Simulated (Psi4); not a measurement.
**CH$_{6}$FNSn: single-point calculation**

- system: CH$_{6}$FNSn
- method: HF/def2-SVP, RHF, core potentials def2 (Psi4 1.11)

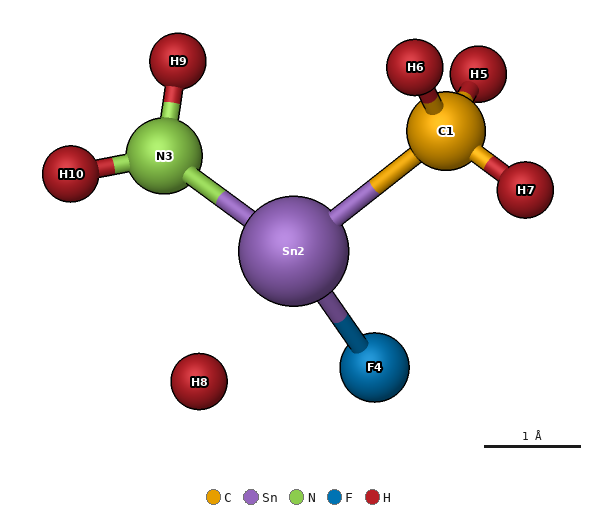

Figure 1. The structure as given in the input (ball-and-stick view, seen at a tilt; atoms are numbered from 1 in the order of the input). Sticks mark near contacts. Bond lengths as drawn: C–H 1.09 Å, C–Sn 2.12 Å, F–Sn 1.93 Å, H–N 1.01 Å and N–Sn 2.00 Å.

Key numbers:

| quantity | value |
| --- | --- |
| outcome | converged |
| total energy | −408.419847 hartree |
| basis functions | 98 |
| HOMO | −10.72 eV |
| LUMO | 2.23 eV |
| dipole moment | 4.51 D |
| hardware | 1 thread of AMD EPYC (Zen 5), 32 GiB of memory available, shared host |
| wall time | 1.9 s |
| peak memory | 0.24 GiB |

Input (input.dat):
```
memory 1600 MB

molecule {
  0 1
  C
  Sn 1 r2
  N 2 r3 1 a3
  F 2 r4 3 a4 1 d4
  H 1 r5 2 a5 4 d5
  H 1 r6 5 a6 2 d6
  H 1 r7 6 a7 5 d7
  H 2 r8 4 a8 3 d8
  H 3 r9 2 a9 4 d9
  H 3 r10 9 a10 2 d10

  r2 = 2.120715
  r3 = 1.999897
  a3 = 111.94964
  r4 = 1.931266
  a4 = 104.99905
  d4 = -111.67411
  r5 = 1.090129
  a5 = 108.86779
  d5 = 66.29562
  r6 = 1.090017
  a6 = 109.41468
  d6 = -121.06245
  r7 = 1.08937
  a7 = 109.4646
  d7 = 119.42448
  r8 = 2.2156
  a8 = 103.21715
  d8 = 116.31099
  r9 = 1.008236
  a9 = 117.86266
  d9 = -113.58968
  r10 = 1.008021
  a10 = 110.16392
  d10 = 139.45625
  symmetry c1
}

set {
  basis def2-SVP
  reference rhf
}

energy("scf")
print_variables()
```

Launch command:
```bash
psi4 -i input.dat -o output.dat -n 1
```

Output:
```
Psi4 1.11 release

   => Loading Basis Set <=

    Name: DEF2-SVP
    Role: ORBITAL
    Keyword: BASIS

    !!!  WARNING: ECP capability is in beta. Please check occupations closely.  !!!

         ---------------------------------------------------------
                                   SCF
                              RHF Reference
                        1 Threads,   1525 MiB Core
         ---------------------------------------------------------

  ==> Geometry <==

    Molecular point group: c1
    Full point group: C1

    Geometry (in Angstrom), charge = 0, multiplicity = 1:

       Center              X                  Y                   Z               Mass
    ------------   -----------------  -----------------  -----------------  -----------------
         C           -0.180891131924     0.091644888246    -2.055597257468    12.000000000000
         SN          -0.180891131924     0.091644888246     0.065117742532   119.902201630000
         N           -0.180891131924    -1.763285089985     0.812662247207    14.003074004430
         F            1.552687440577     0.812762172049     0.517316325814    18.998403162730
         H            0.564766724959    -0.621164233421    -2.408129175426     1.007825032230
         H           -1.161233134037    -0.189464001477    -2.440362655211     1.007825032230
         H            0.079408602442     1.085871460329    -2.416823735668     1.007825032230
         H           -1.579626154929     1.396473333836     1.183083047448     1.007825032230
         H           -0.210686141729    -2.533325239074     0.162515911466     1.007825032230
         H           -0.774128588732    -1.954291155026     1.604932617345     1.007825032230

  Running in c1 symmetry.

  Rotational constants: A =      0.14484  B =      0.13397  C =      0.09090 [cm^-1]
  Rotational constants: A =   4342.23965  B =   4016.33114  C =   2725.23147 [MHz]
  Nuclear repulsion =  214.392946130435661

  Charge       = 0
  Multiplicity = 1
  Electrons    = 50
  Nalpha       = 25
  Nbeta        = 25

  ==> Algorithm <==

  SCF Algorithm Type is DF.
  DIIS enabled.
  MOM disabled.
  Fractional occupation disabled.
  Guess Type is SAD.
  Energy threshold   = 1.00e-06
  Density threshold  = 1.00e-06
  Integral threshold = 1.00e-12

  ==> Primary Basis <==

  Basis Set: DEF2-SVP
    Blend: DEF2-SVP
    Number of shells: 46
    Number of basis functions: 98
    Number of Cartesian functions: 103
    Spherical Harmonics?: true
    Max angular momentum: 2

  Core potential: DEF2-SVP
    Number of shells: 4
    Number of ECP primitives: 18
    Number of ECP core electrons: 28
    Max angular momentum: 3

   => Loading Basis Set <=

    Name: (DEF2-SVP AUX)
    Role: JKFIT
    Keyword: DF_BASIS_SCF

  ==> Integral Setup <==

  DFHelper Memory: AOs need 0.044 GiB; user supplied 1.118 GiB.
  SCF_SUBTYPE=INCORE selected. In-core MEM_DF algorithm will be used.
  Using in-core AOs.

  ==> MemDFJK: Density-Fitted J/K Matrices <==

    J tasked:                   Yes
    K tasked:                   Yes
    wK tasked:                   No
    Memory [MiB]:              1144
    Algorithm:                 Core
    Schwarz Cutoff:           1E-12
    Mask sparsity (%):       1.7493
    Fitting Condition:        1E-10

   => Auxiliary Basis Set <=

  Basis Set: (DEF2-SVP AUX)
    Blend: DEF2-UNIVERSAL-JKFIT
    Number of shells: 157
    Number of basis functions: 555
    Number of Cartesian functions: 704
    Spherical Harmonics?: true
    Max angular momentum: 5

  Minimum eigenvalue in the overlap matrix is 1.3420062692E-02.
  Reciprocal condition number of the overlap matrix is 2.5749056370E-03.
    Using symmetric orthogonalization.

  ==> Pre-Iterations <==

  SCF Guess: Superposition of Atomic Densities via on-the-fly atomic UHF (no occupation information).

   -------------------------
    Irrep   Nso     Nmo
   -------------------------
     A         98      98
   -------------------------
    Total      98      98
   -------------------------

  ==> Iterations <==

                           Total Energy        Delta E     RMS |[F,P]|

   @DF-RHF iter SAD:  -405.81752529821892   -4.05818e+02   0.00000e+00
   @DF-RHF iter   1:  -408.21177459342255   -2.39425e+00   6.71837e-03 ADIIS/DIIS
   @DF-RHF iter   2:  -408.35856479969840   -1.46790e-01   3.97484e-03 ADIIS/DIIS
   @DF-RHF iter   3:  -408.41819007914245   -5.96253e-02   4.40814e-04 ADIIS/DIIS
   @DF-RHF iter   4:  -408.41961386610274   -1.42379e-03   1.66172e-04 ADIIS/DIIS
   @DF-RHF iter   5:  -408.41982798598906   -2.14120e-04   4.23648e-05 DIIS
   @DF-RHF iter   6:  -408.41984451767951   -1.65317e-05   1.17494e-05 DIIS
   @DF-RHF iter   7:  -408.41984631108778   -1.79341e-06   4.40533e-06 DIIS
   @DF-RHF iter   8:  -408.41984652363988   -2.12552e-07   1.43466e-06 DIIS
   @DF-RHF iter   9:  -408.41984654742720   -2.37873e-08   3.84682e-07 DIIS
  Energy and wave function converged.

  ==> Post-Iterations <==

    Orbital Energies [Eh]
    ---------------------

    Doubly Occupied:

       1A    -26.207298     2A    -15.550962     3A    -11.254915
       4A     -5.899768     5A     -4.090996     6A     -4.089822
       7A     -4.089018     8A     -1.478492     9A     -1.364305
      10A     -1.357399    11A     -1.354483    12A     -1.353691
      13A     -1.341419    14A     -1.102270    15A     -0.950628
      16A     -0.667495    17A     -0.653221    18A     -0.593719
      19A     -0.589272    20A     -0.576144    21A     -0.575469
      22A     -0.549458    23A     -0.479972    24A     -0.412894
      25A     -0.393781

    Virtual:

      26A      0.081793    27A      0.135344    28A      0.143561
      29A      0.156227    30A      0.232801    31A      0.238954
      32A      0.250433    33A      0.253147    34A      0.259002
      35A      0.352425    36A      0.418445    37A      0.438601
      38A      0.447830    39A      0.497262    40A      0.549186
      41A      0.594353    42A      0.640384    43A      0.711837
      44A      0.729067    45A      0.778939    46A      0.817078
      47A      0.843164    48A      0.862823    49A      0.887645
      50A      0.907105    51A      0.919195    52A      0.947148
      53A      1.067398    54A      1.081227    55A      1.113472
      56A      1.144216    57A      1.252434    58A      1.447482
      59A      1.473175    60A      1.567058    61A      1.603344
      62A      1.630458    63A      1.652521    64A      1.744038
      65A      1.750202    66A      1.776299    67A      1.809089
      68A      1.930894    69A      1.979860    70A      1.990224
      71A      2.012253    72A      2.034380    73A      2.068478
      74A      2.117384    75A      2.245248    76A      2.249396
      77A      2.451006    78A      2.455071    79A      2.485478
      80A      2.725480    81A      2.728036    82A      2.862185
      83A      2.937410    84A      3.020655    85A      3.064398
      86A      3.247773    87A      3.250418    88A      3.468384
      89A      3.533443    90A      3.535202    91A      3.552537
      92A      3.561942    93A      3.655877    94A      3.714250
      95A     15.315859    96A     15.850289    97A     16.093957
      98A     52.521605

    Final Occupation by Irrep:
              A
    DOCC [    25 ]
    NA   [    25 ]
    NB   [    25 ]

  @DF-RHF Final Energy:  -408.41984654742720

   => Energetics <=

    Nuclear Repulsion Energy =            214.3929461304356607
    One-Electron Energy =               -1071.6717208678419411
    Two-Electron Energy =                 448.8589281899790535
    Total Energy =                       -408.4198465474271984

Computation Completed

Properties will be evaluated at   0.000000,   0.000000,   0.000000 [a0]

Properties computed using the SCF density matrix

 Multipole Moments:

 ------------------------------------------------------------------------------------
     Multipole            Electronic (a.u.)      Nuclear  (a.u.)        Total (a.u.)
 ------------------------------------------------------------------------------------

 L = 1.  Multiply by 2.5417464519 to convert [e a0] to [Debye]
 Dipole X            :         -9.8312827            8.6199832           -1.2112995
 Dipole Y            :          9.1125310           -9.9739349           -0.8614039
 Dipole Z            :          8.2391353           -9.2054126           -0.9662773
 Magnitude           :                                                    1.7728381

 ------------------------------------------------------------------------------------

	total time  =          1 seconds =       0.02 minutes

  Variable Map:
  ----------------------------------------------------------------------------
  "CURRENT ENERGY"           =>    -408.419846547427
  "CURRENT REFERENCE ENERGY" =>    -408.419846547427
  "DD SOLVATION ENERGY"      =>       0.000000000000
  "HF KINETIC ENERGY"        =>     277.136154153011
  "HF POTENTIAL ENERGY"      =>    -685.556000700438
  "HF TOTAL ENERGY"          =>    -408.419846547427
  "HF VIRIAL RATIO"          =>       2.473715502027
  "NUCLEAR REPULSION ENERGY" =>     214.392946130436
  "ONE-ELECTRON ENERGY"      =>   -1071.671720867842
  "PCM POLARIZATION ENERGY"  =>       0.000000000000
  "PE ENERGY"                =>       0.000000000000
  "SCF ITERATION ENERGY"     =>    -408.419846547427
  "SCF ITERATIONS"           =>       9.000000000000
  "SCF TOTAL ENERGY"         =>    -408.419846547427
  "TWO-ELECTRON ENERGY"      =>     448.858928189979

  Array Variable Map:
  ----------------------------------------------------------------------------
  "CURRENT DIPOLE"           =>      -1.211299507111 ... -0.966277275269 1 by 3
  "SCF DIPOLE"               =>      -1.211299507111 ... -0.966277275269 1 by 3
  "SCF TOTAL ENERGIES"       =>    -405.817525298219 ... -408.419846547427 1 by 10

    Psi4 run time: 0:00:01.26
```

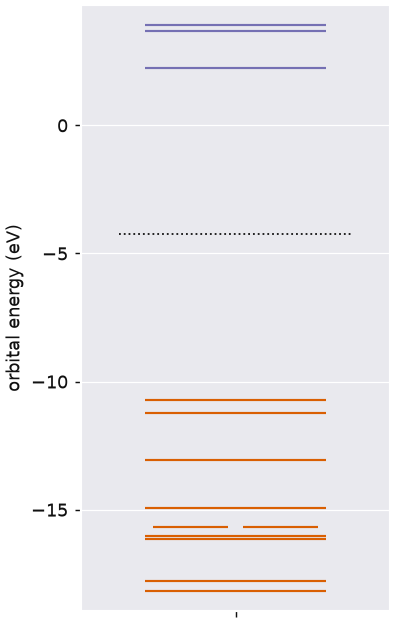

Figure 2. Orbital energies near the frontier; the dotted line parts filled from empty levels, and levels within 0.02 eV of each other stand side by side. Highest filled −10.72 eV, lowest empty 2.23 eV, 12.95 eV apart.
